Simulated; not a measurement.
# CH$_{7}$NSi$_{2}$: what the fields show

Input

```
crystal:
  periodic: [false, false, false]
  atoms:
    - { symbol: C, position_ang: [-0.642, 0.896, -0.1133] }
    - { symbol: "N", position_ang: [0.7379, 0.8149, -0.5108] }
    - { symbol: Si, position_ang: [0.9651, -0.8676, -0.3903] }
    - { symbol: Si, position_ang: [-0.5748, -0.5586, 1.0905] }
    - { symbol: H, position_ang: [0.91043, 1.57378, 0.17908] }
    - { symbol: H, position_ang: [-1.4017, 0.8026, -0.9482] }
    - { symbol: H, position_ang: [0.9928, 1.1619, -1.4386] }
    - { symbol: H, position_ang: [0.6866, -1.4545, -1.6924] }
    - { symbol: H, position_ang: [2.3861, -1.0945, 0.1376] }
    - { symbol: H, position_ang: [-0.2777, -0.1952, 2.5161] }
    - { symbol: H, position_ang: [-1.8703, -1.4357, 1.0093] }
basis:
  gaussian: { orbitals: "6-31G*" }
hamiltonian:
  xc: pbe
  dispersion: d4
relax:
  f_tol: 0.02
  max_steps: 50
output:
  orbitals: {}
```

Run with:

```sh
dft run input.yaml --threads 2 --pin off --max-ram 3072MiB --backend cpu --events-out ev --progress --plain --runs-dir out
```

The fields are those of the relaxed geometry.

The calculation used RKS PBE-D4/6-31G* in the program.

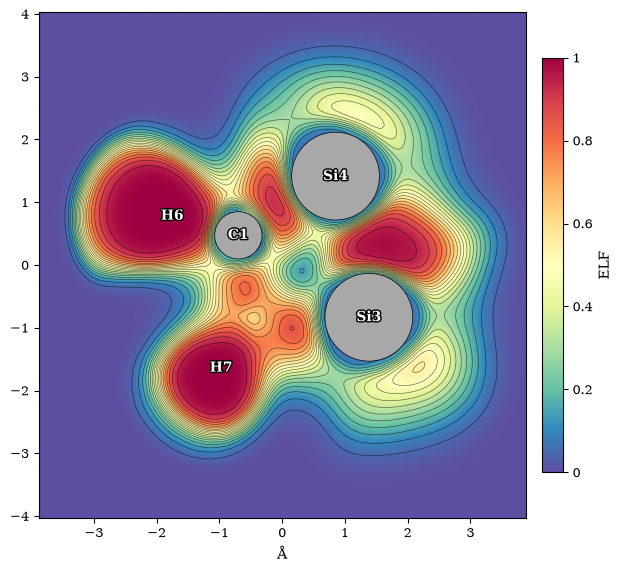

Figure 1. ELF on the plane of atoms Si4, C1 and H6. Grey discs cover the atomic cores.

Question: Read the bonding off the picture.

Answer: The section cuts through C, Si and H sites.
C–Si (1.81 Å): the ELF peaks at about 0.90 between the atoms, as expected for a shared electron pair.
Si–Si (2.31 Å): the ELF peaks at about 0.95 between the atoms; localised, covalent bonding.
C–H (1.10 Å): the ELF climbs to about 1 towards the hydrogen, as it does in any bond to H: a covalent bond by its length.

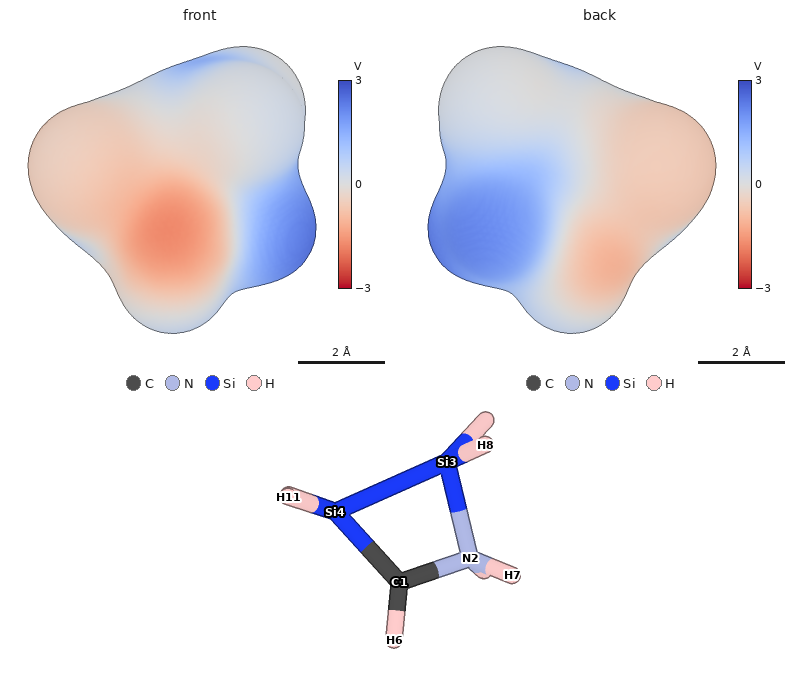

Figure 2. The electrostatic potential painted on the density surface at 0.002 e/bohr³, seen from the front and from behind; red is negative and blue positive. The bare structure is drawn below in the same view.

Question: Describe the electrostatic potential map.

Answer: The most negative region (about −1.7 V) lies over C1, the most positive (about +2.3 V) over H7.

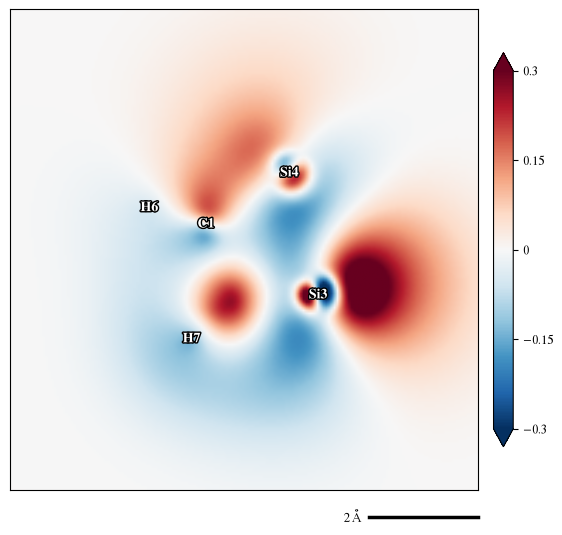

Figure 3. The LUMO on the plane of atoms C1, Si4 and Si3 (values in Å⁻³ᐟ²; the overall sign is arbitrary).

Question: Describe this orbital and give its energy.

Answer: By Hirshfeld shares it lies mainly on Si3 (about 50 %), Si4 (about 15 %) and N2 (about 10 %). Its energy is −1.30 eV.

The PBE-D4/6-31G* relaxation behind this (11 atoms in its input) needed 25 s on 2 threads of Arm Neoverse V2, with a peak memory of 0.13 GiB. The host was shared, so the time is rough. The program was a development build.
